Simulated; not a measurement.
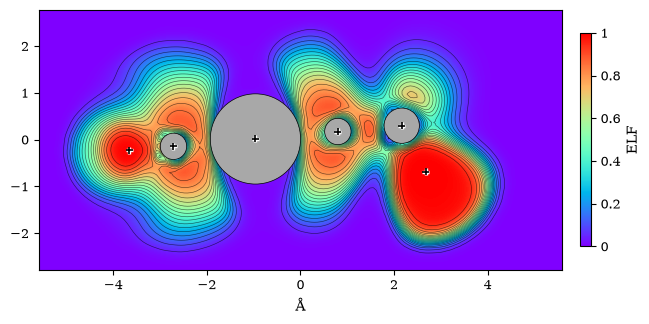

The ELF on a plane through atoms (crosses mark nuclei in the plane; grey discs cover the cores).

These are results of isolated molecule in a Gaussian basis; Kohn-Sham density functional theory, functional PBE0, not measurements.

Candidates:
A. CH5NNaS (SMILES C1[NH2+][Na-][SH+]1) (charge +1)
B. CHAlBF (SMILES [F][Al]1[BH-]=[C+]1)
C. CH4MgO2 (SMILES C[O][Mg][OH])

Question: Which candidate gave the map?

Answer: Candidate C: CH4MgO2 on the plane of atoms O3, C1 and H5, which holds C, Mg, O and H. C–O (1.37 Å): the ELF peaks at about 0.85 between the atoms, as expected for a shared but strongly polarised pair. Mg–O (1.76 Å): the ELF peaks at about 0.80 in the valence shell of O, 0.6 Å from its nucleus, and is about 0.20 at the midpoint (a largely ionic contact).

Time and hardware: 3 timed runs behind this (inputs of 5 to 9 atoms) took 12 to 20 s of wall time each, on 1 to 2 threads of AMD EPYC (Zen 3). The hosts were shared with other jobs. The program was a development build.
